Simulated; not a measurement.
## Molecular dynamics, with input and output: BH₄SOF (part 1 of 4)

BH₄SOF, computed with RKS BHLYP-D4/def2-SVP.

It belongs to a series of runs on one base structure; here: dynamics from the highest image of the converged band.

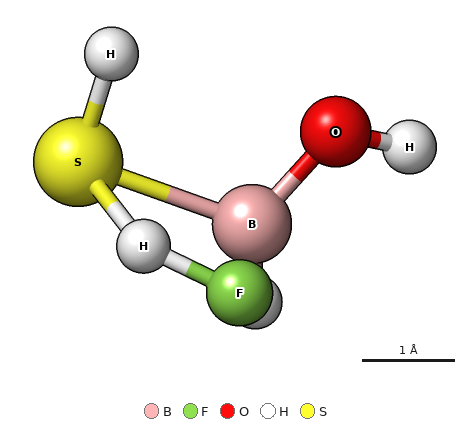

The input geometry (ball-and-stick view, seen at a tilt). Bond lengths as drawn: B–H 1.20 Å, B–O 1.36 Å, B–S 2.03 Å, F–H 1.16 Å, H–O 0.95 Å and H–S 1.34 to 1.62 Å.

Input file:
```yaml
crystal:
  periodic: [false, false, false]
  atoms:
    - { symbol: B, position_ang: [0.072319, 0.250139, 0.105549] }
    - { symbol: F, position_ang: [-0.319022, -0.341153, 1.54746] }
    - { symbol: O, position_ang: [1.365065, -0.060025, -0.188144] }
    - { symbol: H, position_ang: [1.454522, -0.698753, -0.88892] }
    - { symbol: H, position_ang: [-0.845667, 0.02121, -0.627609] }
    - { symbol: S, position_ang: [-0.093272, 2.108124, 0.897281] }
    - { symbol: H, position_ang: [1.211593, 2.233152, 1.187611] }
    - { symbol: H, position_ang: [-0.334737, 0.792807, 1.803871] }
basis:
  gaussian: { orbitals: def2-SVP }
hamiltonian:
  xc: { name: BHLYP }
  dispersion: d4
md:
  timestep: 0.5
  n_steps: 200
  ensemble: nve
  temperature: 100.0
  initial_velocities: maxwell_boltzmann
  seed: 5303
```

Machine: 1 thread of Arm Neoverse V2, 24 GiB of memory available, shared host.

Launched with:
```bash
dft run input.yaml --threads 1 --pin off --max-ram 2048MiB --backend cpu --events-out ev --progress --plain --runs-dir out
```

Output:
```
Engine: dft, aarch64-unknown-linux-gnu
Functional definition: BHLYP
  parameter a = 0.5
  exchange = (1 - a)*b88_x + a*exact_x
  correlation = lyp_c
842 factors; integrals over basis functions are off by at most 3.3e-4 eV
mean field evaluation 1: about -16328.5450 eV, gradient 4.3e1 eV
mean field evaluation 2: about -16328.1667 eV, gradient 4.7e1 eV
mean field evaluation 4: about -16331.8068 eV, gradient 8.4e-1 eV
mean field evaluation 8: about -16331.8923 eV, gradient 7.0e-2 eV
mean field evaluation 16: about -16331.8923 eV, gradient 3.7e-5 eV
mean field -16331.89228539 eV, -600.1859713338 hartree, gradient 3.7e-5 eV, S^2 0.000000; 0 other end points of the search recorded, 0 dependent functions left out
the calculation of the forces begins
reference -16331.89242359 eV, -600.1859764128 hartree; 21, 21 occupied and 59, 59 virtual orbitals, 842 factors
md step     0: t =     0.00 fs  T =   100.0 K  F+E_penalty+E_count = -16332.04628252 eV  E_kin = 0.077556 eV  conserved = -16331.96872652 eV  (26 SCF iters)
these checks for a lower state are left out or cut short: starts, cluster_reference, orbital_swaps, neighbouring_geometries, increment
842 factors; integrals over basis functions are off by at most 3.3e-4 eV
mean field -16331.89133329 eV, -600.1859363450 hartree, gradient 1.2e-5 eV, S^2 0.000000; 0 other end points of the search recorded, 0 dependent functions left out
the calculation of the forces begins
reference -16331.89147165 eV, -600.1859414294 hartree; 21, 21 occupied and 59, 59 virtual orbitals, 842 factors
md step     1: t =     0.50 fs  T =    98.8 K  F+E_penalty+E_count = -16332.04533193 eV  E_kin = 0.076620 eV  conserved = -16331.96871197 eV  (25 SCF iters)
[... from here on the SCF iterations and repeated set-up lines of each step are left out, up to the last step ...]
md step     2: t =     1.00 fs  T =    95.4 K  F+E_penalty+E_count = -16332.04269713 eV  E_kin = 0.074022 eV  conserved = -16331.96867499 eV  (25 SCF iters)
md step     3: t =     1.50 fs  T =    90.7 K  F+E_penalty+E_count = -16332.03894817 eV  E_kin = 0.070322 eV  conserved = -16331.96862594 eV  (25 SCF iters)
md step     4: t =     2.00 fs  T =    85.5 K  F+E_penalty+E_count = -16332.03485199 eV  E_kin = 0.066276 eV  conserved = -16331.96857642 eV  (25 SCF iters)
md step     5: t =     2.50 fs  T =    80.8 K  F+E_penalty+E_count = -16332.03118817 eV  E_kin = 0.062651 eV  conserved = -16331.96853697 eV  (25 SCF iters)
md step     6: t =     3.00 fs  T =    77.4 K  F+E_penalty+E_count = -16332.02857931 eV  E_kin = 0.060065 eV  conserved = -16331.96851473 eV  (25 SCF iters)
md step     7: t =     3.50 fs  T =    75.9 K  F+E_penalty+E_count = -16332.02737966 eV  E_kin = 0.058868 eV  conserved = -16331.96851143 eV  (25 SCF iters)
md step     8: t =     4.00 fs  T =    76.2 K  F+E_penalty+E_count = -16332.02764729 eV  E_kin = 0.059124 eV  conserved = -16331.96852379 eV  (25 SCF iters)
md step     9: t =     4.50 fs  T =    78.2 K  F+E_penalty+E_count = -16332.02919586 eV  E_kin = 0.060651 eV  conserved = -16331.96854480 eV  (25 SCF iters)
md step    10: t =     5.00 fs  T =    81.4 K  F+E_penalty+E_count = -16332.03170290 eV  E_kin = 0.063136 eV  conserved = -16331.96856643 eV  (33 SCF iters)
md step    11: t =     5.50 fs  T =    85.4 K  F+E_penalty+E_count = -16332.03483809 eV  E_kin = 0.066257 eV  conserved = -16331.96858130 eV  (33 SCF iters)
md step    12: t =     6.00 fs  T =    90.0 K  F+E_penalty+E_count = -16332.03838047 eV  E_kin = 0.069796 eV  conserved = -16331.96858462 eV  (33 SCF iters)
md step    13: t =     6.50 fs  T =    95.1 K  F+E_penalty+E_count = -16332.04229895 eV  E_kin = 0.073724 eV  conserved = -16331.96857492 eV  (33 SCF iters)
md step    14: t =     7.00 fs  T =   100.9 K  F+E_penalty+E_count = -16332.04678100 eV  E_kin = 0.078226 eV  conserved = -16331.96855452 eV  (33 SCF iters)
md step    15: t =     7.50 fs  T =   107.9 K  F+E_penalty+E_count = -16332.05219764 eV  E_kin = 0.083667 eV  conserved = -16331.96853073 eV  (33 SCF iters)
md step    16: t =     8.00 fs  T =   116.7 K  F+E_penalty+E_count = -16332.05899377 eV  E_kin = 0.090478 eV  conserved = -16331.96851562 eV  (33 SCF iters)
md step    17: t =     8.50 fs  T =   127.6 K  F+E_penalty+E_count = -16332.06750714 eV  E_kin = 0.098983 eV  conserved = -16331.96852432 eV  (33 SCF iters)
md step    18: t =     9.00 fs  T =   140.8 K  F+E_penalty+E_count = -16332.07774695 eV  E_kin = 0.109177 eV  conserved = -16331.96857004 eV  (27 SCF iters)
md step    19: t =     9.50 fs  T =   155.4 K  F+E_penalty+E_count = -16332.08920672 eV  E_kin = 0.120550 eV  conserved = -16331.96865648 eV  (32 SCF iters)
md step    20: t =    10.00 fs  T =   170.3 K  F+E_penalty+E_count = -16332.10082626 eV  E_kin = 0.132057 eV  conserved = -16331.96876908 eV  (32 SCF iters)
md step    21: t =    10.50 fs  T =   183.6 K  F+E_penalty+E_count = -16332.11122577 eV  E_kin = 0.142356 eV  conserved = -16331.96887019 eV  (32 SCF iters)
md step    22: t =    11.00 fs  T =   193.9 K  F+E_penalty+E_count = -16332.11926709 eV  E_kin = 0.150360 eV  conserved = -16331.96890756 eV  (32 SCF iters)
md step    23: t =    11.50 fs  T =   201.1 K  F+E_penalty+E_count = -16332.12480490 eV  E_kin = 0.155965 eV  conserved = -16331.96883983 eV  (32 SCF iters, 3 dispersion substeps)
md step    24: t =    12.00 fs  T =   207.0 K  F+E_penalty+E_count = -16332.12922649 eV  E_kin = 0.160549 eV  conserved = -16331.96867710 eV  (32 SCF iters, 3 dispersion substeps)
md step    25: t =    12.50 fs  T =   215.0 K  F+E_penalty+E_count = -16332.13521596 eV  E_kin = 0.166715 eV  conserved = -16331.96850122 eV  (32 SCF iters, 3 dispersion substeps)
md step    26: t =    13.00 fs  T =   228.3 K  F+E_penalty+E_count = -16332.14549277 eV  E_kin = 0.177062 eV  conserved = -16331.96843113 eV  (33 SCF iters, 3 dispersion substeps)
md step    27: t =    13.50 fs  T =   248.3 K  F+E_penalty+E_count = -16332.16108456 eV  E_kin = 0.192549 eV  conserved = -16331.96853578 eV  (33 SCF iters, 3 dispersion substeps)
md step    28: t =    14.00 fs  T =   272.8 K  F+E_penalty+E_count = -16332.18036636 eV  E_kin = 0.211593 eV  conserved = -16331.96877346 eV  (33 SCF iters, 3 dispersion substeps)
md step    29: t =    14.50 fs  T =   297.4 K  F+E_penalty+E_count = -16332.19970732 eV  E_kin = 0.230687 eV  conserved = -16331.96902077 eV  (33 SCF iters, 3 dispersion substeps)
md step    30: t =    15.00 fs  T =   317.4 K  F+E_penalty+E_count = -16332.21530934 eV  E_kin = 0.246148 eV  conserved = -16331.96916114 eV  (33 SCF iters, 3 dispersion substeps)
md step    31: t =    15.50 fs  T =   329.9 K  F+E_penalty+E_count = -16332.22497437 eV  E_kin = 0.255826 eV  conserved = -16331.96914827 eV  (33 SCF iters, 3 dispersion substeps)
md step    32: t =    16.00 fs  T =   335.0 K  F+E_penalty+E_count = -16332.22885469 eV  E_kin = 0.259848 eV  conserved = -16331.96900683 eV  (33 SCF iters, 3 dispersion substeps)
md step    33: t =    16.50 fs  T =   335.7 K  F+E_penalty+E_count = -16332.22912429 eV  E_kin = 0.260327 eV  conserved = -16331.96879757 eV  (33 SCF iters, 3 dispersion substeps)
md step    34: t =    17.00 fs  T =   335.9 K  F+E_penalty+E_count = -16332.22905740 eV  E_kin = 0.260472 eV  conserved = -16331.96858548 eV  (32 SCF iters, 3 dispersion substeps)
md step    35: t =    17.50 fs  T =   339.8 K  F+E_penalty+E_count = -16332.23199813 eV  E_kin = 0.263572 eV  conserved = -16331.96842597 eV  (26 SCF iters, 3 dispersion substeps)
md step    36: t =    18.00 fs  T =   350.8 K  F+E_penalty+E_count = -16332.24045947 eV  E_kin = 0.272096 eV  conserved = -16331.96836370 eV  (33 SCF iters, 3 dispersion substeps)
md step    37: t =    18.50 fs  T =   370.0 K  F+E_penalty+E_count = -16332.25540031 eV  E_kin = 0.286966 eV  conserved = -16331.96843388 eV  (33 SCF iters, 3 dispersion substeps)
md step    38: t =    19.00 fs  T =   395.9 K  F+E_penalty+E_count = -16332.27569805 eV  E_kin = 0.307045 eV  conserved = -16331.96865303 eV  (33 SCF iters, 3 dispersion substeps)
md step    39: t =    19.50 fs  T =   424.2 K  F+E_penalty+E_count = -16332.29796695 eV  E_kin = 0.328971 eV  conserved = -16331.96899602 eV  (32 SCF iters, 3 dispersion substeps)
md step    40: t =    20.00 fs  T =   448.3 K  F+E_penalty+E_count = -16332.31707837 eV  E_kin = 0.347717 eV  conserved = -16331.96936133 eV  (32 SCF iters, 3 dispersion substeps)
md step    41: t =    20.50 fs  T =   462.0 K  F+E_penalty+E_count = -16332.32785653 eV  E_kin = 0.358299 eV  conserved = -16331.96955735 eV  (32 SCF iters, 3 dispersion substeps)
md step    42: t =    21.00 fs  T =   462.4 K  F+E_penalty+E_count = -16332.32802665 eV  E_kin = 0.358651 eV  conserved = -16331.96937523 eV  (32 SCF iters, 3 dispersion substeps)
md step    43: t =    21.50 fs  T =   454.3 K  F+E_penalty+E_count = -16332.32115981 eV  E_kin = 0.352373 eV  conserved = -16331.96878676 eV  (33 SCF iters, 3 dispersion substeps)
md step    44: t =    22.00 fs  T =   449.4 K  F+E_penalty+E_count = -16332.31669113 eV  E_kin = 0.348567 eV  conserved = -16331.96812409 eV  (33 SCF iters, 3 dispersion substeps)
md step    45: t =    22.50 fs  T =   460.1 K  F+E_penalty+E_count = -16332.32472897 eV  E_kin = 0.356812 eV  conserved = -16331.96791738 eV  (33 SCF iters, 3 dispersion substeps)
md step    46: t =    23.00 fs  T =   489.9 K  F+E_penalty+E_count = -16332.34832970 eV  E_kin = 0.379946 eV  conserved = -16331.96838389 eV  (33 SCF iters, 3 dispersion substeps)
md step    47: t =    23.50 fs  T =   530.3 K  F+E_penalty+E_count = -16332.38044255 eV  E_kin = 0.411272 eV  conserved = -16331.96917082 eV  (33 SCF iters, 3 dispersion substeps)
md step    48: t =    24.00 fs  T =   566.4 K  F+E_penalty+E_count = -16332.40902301 eV  E_kin = 0.439302 eV  conserved = -16331.96972150 eV  (33 SCF iters, 3 dispersion substeps)
md step    49: t =    24.50 fs  T =   587.3 K  F+E_penalty+E_count = -16332.42527903 eV  E_kin = 0.455518 eV  conserved = -16331.96976134 eV  (33 SCF iters, 3 dispersion substeps)
md step    50: t =    25.00 fs  T =   591.4 K  F+E_penalty+E_count = -16332.42807161 eV  E_kin = 0.458688 eV  conserved = -16331.96938400 eV  (33 SCF iters, 3 dispersion substeps)
md step    51: t =    25.50 fs  T =   585.4 K  F+E_penalty+E_count = -16332.42284369 eV  E_kin = 0.453999 eV  conserved = -16331.96884437 eV  (26 SCF iters, 3 dispersion substeps)
md step    52: t =    26.00 fs  T =   579.5 K  F+E_penalty+E_count = -16332.41782510 eV  E_kin = 0.449449 eV  conserved = -16331.96837648 eV  (33 SCF iters, 3 dispersion substeps)
md step    53: t =    26.50 fs  T =   583.0 K  F+E_penalty+E_count = -16332.42031380 eV  E_kin = 0.452183 eV  conserved = -16331.96813073 eV  (33 SCF iters, 3 dispersion substeps)
md step    54: t =    27.00 fs  T =   600.8 K  F+E_penalty+E_count = -16332.43417394 eV  E_kin = 0.465994 eV  conserved = -16331.96817955 eV  (33 SCF iters, 3 dispersion substeps)
md step    55: t =    27.50 fs  T =   631.9 K  F+E_penalty+E_count = -16332.45862177 eV  E_kin = 0.490096 eV  conserved = -16331.96852535 eV  (33 SCF iters, 3 dispersion substeps)
md step    56: t =    28.00 fs  T =   669.4 K  F+E_penalty+E_count = -16332.48825564 eV  E_kin = 0.519176 eV  conserved = -16331.96907985 eV  (32 SCF iters, 3 dispersion substeps)
md step    57: t =    28.50 fs  T =   702.7 K  F+E_penalty+E_count = -16332.51462310 eV  E_kin = 0.544994 eV  conserved = -16331.96962888 eV  (33 SCF iters, 3 dispersion substeps)
md step    58: t =    29.00 fs  T =   721.9 K  F+E_penalty+E_count = -16332.52973135 eV  E_kin = 0.559883 eV  conserved = -16331.96984862 eV  (33 SCF iters, 3 dispersion substeps)
md step    59: t =    29.50 fs  T =   724.0 K  F+E_penalty+E_count = -16332.53099303 eV  E_kin = 0.561513 eV  conserved = -16331.96947980 eV  (33 SCF iters, 3 dispersion substeps)
md step    60: t =    30.00 fs  T =   717.1 K  F+E_penalty+E_count = -16332.52476907 eV  E_kin = 0.556119 eV  conserved = -16331.96865034 eV  (32 SCF iters, 3 dispersion substeps)
md step    61: t =    30.50 fs  T =   716.8 K  F+E_penalty+E_count = -16332.52393425 eV  E_kin = 0.555948 eV  conserved = -16331.96798602 eV  (33 SCF iters, 3 dispersion substeps)
md step    62: t =    31.00 fs  T =   735.4 K  F+E_penalty+E_count = -16332.53847086 eV  E_kin = 0.570372 eV  conserved = -16331.96809838 eV  (33 SCF iters, 3 dispersion substeps)
md step    63: t =    31.50 fs  T =   770.8 K  F+E_penalty+E_count = -16332.56668751 eV  E_kin = 0.597792 eV  conserved = -16331.96889531 eV  (33 SCF iters, 3 dispersion substeps)
md step    64: t =    32.00 fs  T =   808.3 K  F+E_penalty+E_count = -16332.59655001 eV  E_kin = 0.626865 eV  conserved = -16331.96968547 eV  (33 SCF iters, 3 dispersion substeps)
md step    65: t =    32.50 fs  T =   832.7 K  F+E_penalty+E_count = -16332.61569691 eV  E_kin = 0.645775 eV  conserved = -16331.96992191 eV  (33 SCF iters, 3 dispersion substeps)
md step    66: t =    33.00 fs  T =   838.4 K  F+E_penalty+E_count = -16332.61981223 eV  E_kin = 0.650229 eV  conserved = -16331.96958347 eV  (33 SCF iters, 3 dispersion substeps)
md step    67: t =    33.50 fs  T =   831.0 K  F+E_penalty+E_count = -16332.61346078 eV  E_kin = 0.644485 eV  conserved = -16331.96897603 eV  (27 SCF iters, 3 dispersion substeps)
md step    68: t =    34.00 fs  T =   821.7 K  F+E_penalty+E_count = -16332.60572336 eV  E_kin = 0.637300 eV  conserved = -16331.96842297 eV  (33 SCF iters, 3 dispersion substeps)
md step    69: t =    34.50 fs  T =   821.4 K  F+E_penalty+E_count = -16332.60515104 eV  E_kin = 0.637022 eV  conserved = -16331.96812867 eV  (33 SCF iters, 3 dispersion substeps)
md step    70: t =    35.00 fs  T =   835.8 K  F+E_penalty+E_count = -16332.61637079 eV  E_kin = 0.648194 eV  conserved = -16331.96817675 eV  (33 SCF iters, 3 dispersion substeps)
md step    71: t =    35.50 fs  T =   864.0 K  F+E_penalty+E_count = -16332.63862240 eV  E_kin = 0.670066 eV  conserved = -16331.96855633 eV  (33 SCF iters, 3 dispersion substeps)
md step    72: t =    36.00 fs  T =   898.4 K  F+E_penalty+E_count = -16332.66594155 eV  E_kin = 0.696781 eV  conserved = -16331.96916057 eV  (33 SCF iters, 3 dispersion substeps)
md step    73: t =    36.50 fs  T =   927.4 K  F+E_penalty+E_count = -16332.68901155 eV  E_kin = 0.719254 eV  conserved = -16331.96975742 eV  (33 SCF iters, 3 dispersion substeps)
md step    74: t =    37.00 fs  T =   939.9 K  F+E_penalty+E_count = -16332.69897448 eV  E_kin = 0.728970 eV  conserved = -16331.97000405 eV  (33 SCF iters, 3 dispersion substeps)
md step    75: t =    37.50 fs  T =   932.4 K  F+E_penalty+E_count = -16332.69272059 eV  E_kin = 0.723105 eV  conserved = -16331.96961524 eV  (32 SCF iters, 3 dispersion substeps)
md step    76: t =    38.00 fs  T =   913.1 K  F+E_penalty+E_count = -16332.67685408 eV  E_kin = 0.708154 eV  conserved = -16331.96870053 eV  (33 SCF iters, 3 dispersion substeps)
md step    77: t =    38.50 fs  T =   899.5 K  F+E_penalty+E_count = -16332.66550857 eV  E_kin = 0.697597 eV  conserved = -16331.96791204 eV  (33 SCF iters, 3 dispersion substeps)
md step    78: t =    39.00 fs  T =   905.9 K  F+E_penalty+E_count = -16332.67051450 eV  E_kin = 0.702580 eV  conserved = -16331.96793481 eV  (33 SCF iters, 3 dispersion substeps)
md step    79: t =    39.50 fs  T =   932.0 K  F+E_penalty+E_count = -16332.69154918 eV  E_kin = 0.722821 eV  conserved = -16331.96872777 eV  (32 SCF iters, 3 dispersion substeps)
md step    80: t =    40.00 fs  T =   963.4 K  F+E_penalty+E_count = -16332.71672173 eV  E_kin = 0.747142 eV  conserved = -16331.96957930 eV  (33 SCF iters, 3 dispersion substeps)
md step    81: t =    40.50 fs  T =   983.7 K  F+E_penalty+E_count = -16332.73283596 eV  E_kin = 0.762945 eV  conserved = -16331.96989078 eV  (33 SCF iters, 3 dispersion substeps)
md step    82: t =    41.00 fs  T =   986.2 K  F+E_penalty+E_count = -16332.73448995 eV  E_kin = 0.764879 eV  conserved = -16331.96961121 eV  (33 SCF iters, 3 dispersion substeps)
md step    83: t =    41.50 fs  T =   975.2 K  F+E_penalty+E_count = -16332.72537859 eV  E_kin = 0.756338 eV  conserved = -16331.96904104 eV  (33 SCF iters, 3 dispersion substeps)
md step    84: t =    42.00 fs  T =   961.3 K  F+E_penalty+E_count = -16332.71404368 eV  E_kin = 0.745540 eV  conserved = -16331.96850384 eV  (27 SCF iters, 3 dispersion substeps)
md step    85: t =    42.50 fs  T =   955.0 K  F+E_penalty+E_count = -16332.70883162 eV  E_kin = 0.740629 eV  conserved = -16331.96820249 eV  (33 SCF iters, 3 dispersion substeps)
md step    86: t =    43.00 fs  T =   962.3 K  F+E_penalty+E_count = -16332.71451478 eV  E_kin = 0.746295 eV  conserved = -16331.96821973 eV  (33 SCF iters, 3 dispersion substeps)
md step    87: t =    43.50 fs  T =   982.9 K  F+E_penalty+E_count = -16332.73082872 eV  E_kin = 0.762280 eV  conserved = -16331.96854873 eV  (33 SCF iters, 3 dispersion substeps)
md step    88: t =    44.00 fs  T =  1010.2 K  F+E_penalty+E_count = -16332.75257211 eV  E_kin = 0.783478 eV  conserved = -16331.96909434 eV  (33 SCF iters, 3 dispersion substeps)
md step    89: t =    44.50 fs  T =  1033.6 K  F+E_penalty+E_count = -16332.77125208 eV  E_kin = 0.801607 eV  conserved = -16331.96964500 eV  (33 SCF iters, 3 dispersion substeps)
md step    90: t =    45.00 fs  T =  1042.7 K  F+E_penalty+E_count = -16332.77857033 eV  E_kin = 0.808690 eV  conserved = -16331.96988042 eV  (33 SCF iters, 3 dispersion substeps)
md step    91: t =    45.50 fs  T =  1033.9 K  F+E_penalty+E_count = -16332.77137352 eV  E_kin = 0.801848 eV  conserved = -16331.96952550 eV  (33 SCF iters, 3 dispersion substeps)
md step    92: t =    46.00 fs  T =  1014.5 K  F+E_penalty+E_count = -16332.75550575 eV  E_kin = 0.786836 eV  conserved = -16331.96867002 eV  (33 SCF iters, 3 dispersion substeps)
md step    93: t =    46.50 fs  T =  1000.6 K  F+E_penalty+E_count = -16332.74398806 eV  E_kin = 0.776064 eV  conserved = -16331.96792395 eV  (33 SCF iters, 3 dispersion substeps)
md step    94: t =    47.00 fs  T =  1005.6 K  F+E_penalty+E_count = -16332.74786661 eV  E_kin = 0.779912 eV  conserved = -16331.96795430 eV  (33 SCF iters, 3 dispersion substeps)
md step    95: t =    47.50 fs  T =  1028.8 K  F+E_penalty+E_count = -16332.76667432 eV  E_kin = 0.797925 eV  conserved = -16331.96874895 eV  (33 SCF iters, 3 dispersion substeps)
md step    96: t =    48.00 fs  T =  1056.0 K  F+E_penalty+E_count = -16332.78862357 eV  E_kin = 0.818997 eV  conserved = -16331.96962647 eV  (33 SCF iters, 3 dispersion substeps)
md step    97: t =    48.50 fs  T =  1070.7 K  F+E_penalty+E_count = -16332.80038502 eV  E_kin = 0.830407 eV  conserved = -16331.96997823 eV  (33 SCF iters, 3 dispersion substeps)
md step    98: t =    49.00 fs  T =  1065.7 K  F+E_penalty+E_count = -16332.79622776 eV  E_kin = 0.826505 eV  conserved = -16331.96972249 eV  (33 SCF iters, 3 dispersion substeps)
md step    99: t =    49.50 fs  T =  1045.1 K  F+E_penalty+E_count = -16332.77970969 eV  E_kin = 0.810569 eV  conserved = -16331.96914035 eV  (33 SCF iters, 3 dispersion substeps)
md step   100: t =    50.00 fs  T =  1020.1 K  F+E_penalty+E_count = -16332.75971325 eV  E_kin = 0.791158 eV  conserved = -16331.96855563 eV  (33 SCF iters, 3 dispersion substeps)
md step   101: t =    50.50 fs  T =  1002.2 K  F+E_penalty+E_count = -16332.74542627 eV  E_kin = 0.777244 eV  conserved = -16331.96818232 eV  (27 SCF iters, 3 dispersion substeps)
md step   102: t =    51.00 fs  T =   998.9 K  F+E_penalty+E_count = -16332.74280757 eV  E_kin = 0.774690 eV  conserved = -16331.96811792 eV  (33 SCF iters, 3 dispersion substeps)
```

The BHLYP-D4/def2-SVP dynamics run behind this (8 atoms in its input) took 8.5 min of wall time on one thread of Arm Neoverse V2. The machine was shared, and the program was a development build.
